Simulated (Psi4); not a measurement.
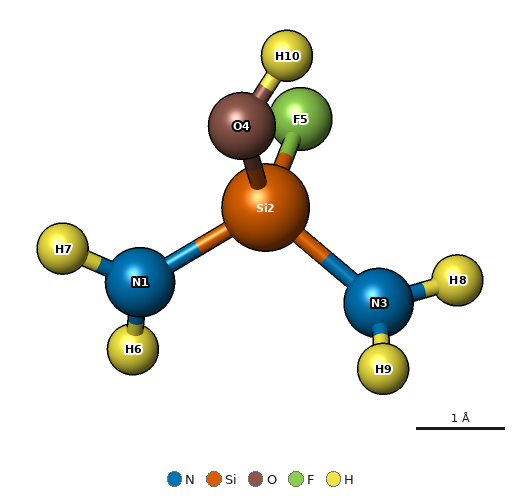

Fig. 1: The structure (ball-and-stick view, seen at a tilt; atoms are numbered from 1 in the order of the input). Bond lengths as drawn: F–Si 1.60 Å, H–N 1.00 to 1.01 Å, H–O 0.96 Å, N–Si 1.68 to 1.69 Å and O–Si 1.64 Å.

**Single-point calculation, with input and output: SiN$_{2}$H$_{5}$OF**

The run: single-point calculation of SiN$_{2}$H$_{5}$OF. Method and program: MP2/def2-TZVP, RHF (Psi4 1.11).

The geometry comes from this level: PBE0-D4/def2-TZVP.

## The input (run.py)
```python
import psi4

psi4.set_memory('1600 MB')
psi4.set_num_threads(1)
psi4.core.set_output_file('psi4.out', False)

molecule = psi4.geometry("""
N     -0.415800     1.495400    -0.024800
Si     0.063400    -0.096400    -0.298300
N     -0.488700    -1.065100     0.977800
O      1.671000     0.022600    -0.585100
F     -0.553900    -0.827100    -1.586600
H     -1.328300     1.723100     0.327300
H      0.046600     2.272000    -0.464100
H     -0.741200    -2.027100     0.831100
H     -0.238900    -0.873700     1.932500
H      2.068800    -0.674900    -1.106900
units angstrom
symmetry c1
""")

psi4.set_options({
    'basis': 'def2-TZVP',
    'reference': 'rhf',
    'scf_type': 'df',
    'num_frozen_docc': 9,
    'diis': False,
    'scf_initial_accelerator': 'none',
    'maxiter': 80,
})

E = psi4.energy("mp2")
print(f'mp2 energy: {E:.10f} Eh')
```

Run on 1 thread of Intel Xeon (Sapphire Rapids), 16 GiB of memory available, shared host.

Launched with:
```bash
python run.py
```

## Output
```
=> Loading Basis Set <=

    Name: DEF2-TZVP
    Role: ORBITAL
    Keyword: BASIS

         ---------------------------------------------------------
                                   SCF
                              RHF Reference
                        1 Threads,   1525 MiB Core
         ---------------------------------------------------------

  ==> Geometry <==

    Molecular point group: c1
    Full point group: C1

    Geometry (in Angstrom), charge = 0, multiplicity = 1:

       Center              X                  Y                   Z               Mass
    ------------   -----------------  -----------------  -----------------  -----------------
         N           -0.469101106170     1.616222817441     0.318584967945    14.003074004430
         SI           0.010098893830     0.024422817441     0.045084967945    27.976926534650
         N           -0.542001106170    -0.944277182559     1.321184967945    14.003074004430
         O            1.617698893830     0.143422817441    -0.241715032055    15.994914619570
         F           -0.607201106170    -0.706277182559    -1.243215032055    18.998403162730
         H           -1.381601106170     1.843922817441     0.670684967945     1.007825032230
         H           -0.006701106170     2.392822817441    -0.120715032055     1.007825032230
         H           -0.794501106170    -1.906277182559     1.174484967945     1.007825032230
         H           -0.292201106170    -0.752877182559     2.275884967945     1.007825032230
         H            2.015498893830    -0.554077182559    -0.763515032055     1.007825032230

  Running in c1 symmetry.

  Rotational constants: A =      0.13658  B =      0.13106  C =      0.11501 [cm^-1]
  Rotational constants: A =   4094.47917  B =   3929.05103  C =   3448.04891 [MHz]
  Nuclear repulsion =  266.084717524050177

  Charge       = 0
  Multiplicity = 1
  Electrons    = 50
  Nalpha       = 25
  Nbeta        = 25

  ==> Algorithm <==

  SCF Algorithm Type is DF.
  DIIS disabled.
  MOM disabled.
  Fractional occupation disabled.
  Guess Type is SAD.
  Energy threshold   = 1.00e-08
  Density threshold  = 1.00e-08
  Integral threshold = 1.00e-12

  ==> Primary Basis <==

  Basis Set: DEF2-TZVP
    Blend: DEF2-TZVP
    Number of shells: 77
    Number of basis functions: 191
    Number of Cartesian functions: 216
    Spherical Harmonics?: true
    Max angular momentum: 3

   => Loading Basis Set <=

    Name: (DEF2-TZVP AUX)
    Role: JKFIT
    Keyword: DF_BASIS_SCF

  ==> Integral Setup <==

  DFHelper Memory: AOs need 0.149 GiB; user supplied 1.118 GiB.
  SCF_SUBTYPE=INCORE selected. In-core MEM_DF algorithm will be used.
  Using in-core AOs.

  ==> MemDFJK: Density-Fitted J/K Matrices <==

    J tasked:                   Yes
    K tasked:                   Yes
    wK tasked:                   No
    Memory [MiB]:              1144
    Algorithm:                 Core
    Schwarz Cutoff:           1E-12
    Mask sparsity (%):       2.2532
    Fitting Condition:        1E-10

   => Auxiliary Basis Set <=

  Basis Set: (DEF2-TZVP AUX)
    Blend: DEF2-UNIVERSAL-JKFIT
    Number of shells: 168
    Number of basis functions: 526
    Number of Cartesian functions: 627
    Spherical Harmonics?: true
    Max angular momentum: 4

  Minimum eigenvalue in the overlap matrix is 1.6090086211E-03.
  Reciprocal condition number of the overlap matrix is 2.4695431977E-04.
    Using symmetric orthogonalization.

  ==> Pre-Iterations <==

  SCF Guess: Superposition of Atomic Densities via on-the-fly atomic UHF (no occupation information).

   -------------------------
    Irrep   Nso     Nmo
   -------------------------
     A        191     191
   -------------------------
    Total     191     191
   -------------------------

  ==> Iterations <==

                           Total Energy        Delta E     RMS |[F,P]|

   @DF-RHF iter SAD:  -574.26356934312992   -5.74264e+02   0.00000e+00
   @DF-RHF iter   1:  -575.15541624786670   -8.91847e-01   4.10555e-03
   @DF-RHF iter   2:  -575.33289333539710   -1.77477e-01   2.29426e-03
   @DF-RHF iter   3:  -575.37751573044306   -4.46224e-02   1.35439e-03
   @DF-RHF iter   4:  -575.39160440703722   -1.40887e-02   7.95037e-04
   @DF-RHF iter   5:  -575.39636819983264   -4.76379e-03   4.79791e-04
   @DF-RHF iter   6:  -575.39802454452490   -1.65634e-03   2.90703e-04
   @DF-RHF iter   7:  -575.39862105900443   -5.96514e-04   1.79872e-04
   @DF-RHF iter   8:  -575.39884145608698   -2.20397e-04   1.12387e-04
   @DF-RHF iter   9:  -575.39892578172294   -8.43256e-05   7.14603e-05
   @DF-RHF iter  10:  -575.39895896271753   -3.31810e-05   4.59066e-05
   @DF-RHF iter  11:  -575.39897243740734   -1.34747e-05   2.98778e-05
   @DF-RHF iter  12:  -575.39897804540919   -5.60800e-06   1.96037e-05
   @DF-RHF iter  13:  -575.39898043519372   -2.38978e-06   1.29733e-05
   @DF-RHF iter  14:  -575.39898147155327   -1.03636e-06   8.63238e-06
   @DF-RHF iter  15:  -575.39898192786734   -4.56314e-07   5.77387e-06
   @DF-RHF iter  16:  -575.39898213098502   -2.03118e-07   3.87504e-06
   @DF-RHF iter  17:  -575.39898222220609   -9.12211e-08   2.60862e-06
   @DF-RHF iter  18:  -575.39898226343939   -4.12333e-08   1.75972e-06
   @DF-RHF iter  19:  -575.39898228217282   -1.87334e-08   1.18922e-06
   @DF-RHF iter  20:  -575.39898229071559   -8.54277e-09   8.04713e-07
   @DF-RHF iter  21:  -575.39898229461937   -3.90378e-09   5.45136e-07
   @DF-RHF iter  22:  -575.39898229640926   -1.78989e-09   3.69602e-07
   @DF-RHF iter  23:  -575.39898229723167   -8.22411e-10   2.50773e-07
   @DF-RHF iter  24:  -575.39898229760865   -3.76986e-10   1.70248e-07
   @DF-RHF iter  25:  -575.39898229778441   -1.75760e-10   1.15640e-07
   @DF-RHF iter  26:  -575.39898229786354   -7.91260e-11   7.85811e-08
   @DF-RHF iter  27:  -575.39898229790390   -4.03588e-11   5.34189e-08
   @DF-RHF iter  28:  -575.39898229791879   -1.48930e-11   3.63258e-08
   @DF-RHF iter  29:  -575.39898229792732   -8.52651e-12   2.47096e-08
   @DF-RHF iter  30:  -575.39898229792936   -2.04636e-12   1.68125e-08
   @DF-RHF iter  31:  -575.39898229793039   -1.02318e-12   1.14420e-08
   @DF-RHF iter  32:  -575.39898229793187   -1.47793e-12   7.78871e-09
  Energy and wave function converged.

  ==> Post-Iterations <==

    Orbital Energies [Eh]
    ---------------------

    Doubly Occupied:

       1A    -68.812640     2A    -26.265088     3A    -20.551047
       4A    -15.533701     5A    -15.531919     6A     -6.151879
       7A     -4.261078     8A     -4.260170     9A     -4.259909
      10A     -1.568515    11A     -1.340022    12A     -1.150189
      13A     -1.125372    14A     -0.764200    15A     -0.709687
      16A     -0.675661    17A     -0.668395    18A     -0.652379
      19A     -0.637243    20A     -0.614173    21A     -0.576735
      22A     -0.546813    23A     -0.518196    24A     -0.421526
      25A     -0.419566

    Virtual:

      26A      0.124651    27A      0.159076    28A      0.162132
      29A      0.194571    30A      0.197380    31A      0.234430
      32A      0.254280    33A      0.271399    34A      0.307372
      35A      0.368671    36A      0.387369    37A      0.405030
      38A      0.434447    39A      0.459219    40A      0.468124
      41A      0.500538    42A      0.517305    43A      0.558519
      44A      0.586436    45A      0.597055    46A      0.625400
      47A      0.629953    48A      0.654310    49A      0.672503
      50A      0.679038    51A      0.692705    52A      0.705584
      53A      0.729525    54A      0.740643    55A      0.755929
      56A      0.787440    57A      0.824730    58A      0.852586
      59A      0.896715    60A      0.917453    61A      0.938839
      62A      0.954510    63A      0.968220    64A      1.150233
      65A      1.179302    66A      1.221867    67A      1.229823
      68A      1.258351    69A      1.271666    70A      1.323051
      71A      1.340808    72A      1.364906    73A      1.403022
      74A      1.419396    75A      1.456265    76A      1.487446
      77A      1.529130    78A      1.584058    79A      1.623856
      80A      1.640555    81A      1.659081    82A      1.692606
      83A      1.788462    84A      1.798876    85A      1.824742
      86A      1.844345    87A      1.884112    88A      1.899989
      89A      1.922777    90A      1.943654    91A      1.990150
      92A      1.998764    93A      2.015814    94A      2.057058
      95A      2.157391    96A      2.201356    97A      2.204547
      98A      2.209679    99A      2.284936   100A      2.299572
     101A      2.328129   102A      2.388707   103A      2.421873
     104A      2.487098   105A      2.512526   106A      2.580186
     107A      2.639489   108A      2.670226   109A      2.698877
     110A      2.726216   111A      2.758732   112A      2.775795
     113A      2.804085   114A      2.843317   115A      2.844980
     116A      2.935867   117A      2.947584   118A      2.962993
     119A      3.022053   120A      3.029945   121A      3.126492
     122A      3.148042   123A      3.222081   124A      3.292478
     125A      3.407131   126A      3.460095   127A      3.636809
     128A      3.653002   129A      3.682490   130A      3.841464
     131A      3.882068   132A      3.908347   133A      4.204271
     134A      4.262954   135A      4.458937   136A      4.511333
     137A      4.548488   138A      4.578029   139A      4.629097
     140A      4.694812   141A      4.725226   142A      4.745755
     143A      4.772675   144A      4.859023   145A      4.924055
     146A      5.099024   147A      5.119970   148A      5.191092
     149A      5.285823   150A      5.295519   151A      5.335232
     152A      5.459573   153A      5.497564   154A      5.506189
     155A      5.540473   156A      5.629464   157A      5.649106
     158A      5.704365   159A      5.715281   160A      5.737353
     161A      5.753937   162A      5.909758   163A      5.957349
     164A      6.143838   165A      6.163304   166A      6.743096
     167A      6.939037   168A      6.955409   169A      7.066260
     170A      7.135511   171A      7.197992   172A      7.268042
     173A      7.409745   174A      7.424206   175A      7.433464
     176A      7.445685   177A      7.475455   178A      7.530432
     179A      7.591563   180A      7.665811   181A      7.861449
     182A      8.996813   183A      9.002565   184A      9.255379
     185A      9.281182   186A      9.438617   187A     12.753654
     188A     33.047121   189A     33.111980   190A     45.080378
     191A     58.785783

    Final Occupation by Irrep:
              A
    DOCC [    25 ]
    NA   [    25 ]
    NB   [    25 ]

  @DF-RHF Final Energy:  -575.39898229793187

   => Energetics <=

    Nuclear Repulsion Energy =            266.0847175240501770
    One-Electron Energy =               -1326.9351963638544021
    Two-Electron Energy =                 485.4514965418723591
    Total Energy =                       -575.3989822979319797

Computation Completed

Properties will be evaluated at   0.000000,   0.000000,   0.000000 [a0]

Properties computed using the SCF density matrix

 Multipole Moments:

 ------------------------------------------------------------------------------------
     Multipole            Electronic (a.u.)      Nuclear  (a.u.)        Total (a.u.)
 ------------------------------------------------------------------------------------

 L = 1.  Multiply by 2.5417464519 to convert [e a0] to [Debye]
 Dipole X            :         -0.1452827            0.1529633            0.0076806
 Dipole Y            :         -1.7679682            1.6250527           -0.1429155
 Dipole Z            :         -3.7744697            4.2022754            0.4278058
 Magnitude           :                                                    0.4511115

 ------------------------------------------------------------------------------------

	total time  =          4 seconds =       0.07 minutes

  //>>>>>>>>>>>>>>>>>>>>>>>>>>>>>>>>>>>//
  //               DFMP2               //
  //<<<<<<<<<<<<<<<<<<<<<<<<<<<<<<<<<<<//

   => Loading Basis Set <=

    Name: (DEF2-TZVP AUX)
    Role: RIFIT
    Keyword: DF_BASIS_MP2

	 --------------------------------------------------------
	                          DF-MP2
	      2nd-Order Density-Fitted Moller-Plesset Theory
	              RMP2 Wavefunction,   1 Threads

	 --------------------------------------------------------

   => Auxiliary Basis Set <=

  Basis Set: (DEF2-TZVP AUX)
    Blend: DEF2-TZVP-RI
    Number of shells: 152
    Number of basis functions: 492
    Number of Cartesian functions: 606
    Spherical Harmonics?: true
    Max angular momentum: 4

	 --------------------------------------------------------
	                 NBF =   191, NAUX =   492
	 --------------------------------------------------------
	   CLASS    FOCC     OCC    AOCC    AVIR     VIR    FVIR
	   PAIRS       9      25      16     166     166       0
	 --------------------------------------------------------

	-----------------------------------------------------------
	 ==================> DF-MP2 Energies <====================
	-----------------------------------------------------------
	 Reference Energy          =    -575.3989822979318660 [Eh]
	 Singles Energy            =      -0.0000000000000000 [Eh]
	 Same-Spin Energy          =      -0.2577606833473724 [Eh]
	 Opposite-Spin Energy      =      -0.7586786083459502 [Eh]
	 Correlation Energy        =      -1.0164392916933227 [Eh]
	 Total Energy              =    -576.4154215896252254 [Eh]
	-----------------------------------------------------------
	 ================> DF-SCS-MP2 Energies <==================
	-----------------------------------------------------------
	 SCS Same-Spin Scale       =       0.3333333333333333 [-]
	 SCS Opposite-Spin Scale   =       1.2000000000000000 [-]
	 SCS Same-Spin Energy      =      -0.0859202277824575 [Eh]
	 SCS Opposite-Spin Energy  =      -0.9104143300151403 [Eh]
	 SCS Correlation Energy    =      -0.9963345577975977 [Eh]
	 SCS Total Energy          =    -576.3953168557294475 [Eh]
	-----------------------------------------------------------

	total time  =          0 seconds =       0.00 minutes
```

## Standard output
```
mp2 energy: -576.4154215896 Eh
```

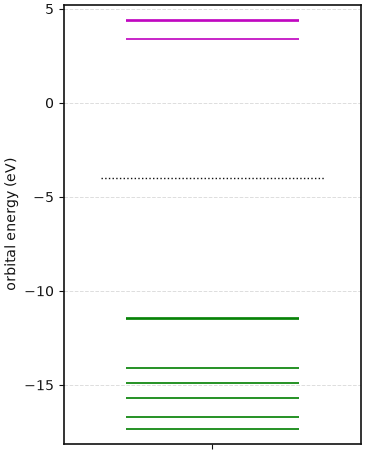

Fig. 2: Orbital energies near the frontier (SCF reference); the dotted line parts filled from empty levels, and levels within 0.02 eV of each other stand side by side. Highest filled −11.42 eV, lowest empty 3.39 eV, 14.81 eV apart.

## Results in brief

```json
{"quantity": "outcome", "value": "converged"}
{"quantity": "total energy", "value": "−576.415422 hartree"}
{"quantity": "SCF energy", "value": "−575.398982 hartree"}
{"quantity": "MP2 energy", "value": "−576.415422 hartree"}
{"quantity": "correlation energy", "value": "−1.016439 hartree"}
{"quantity": "basis functions", "value": "191"}
{"quantity": "HOMO of the SCF reference", "value": "−11.42 eV"}
{"quantity": "LUMO of the SCF reference", "value": "3.39 eV"}
{"quantity": "wall time", "value": "5.4 s"}
{"quantity": "peak memory", "value": "0.38 GiB"}
```
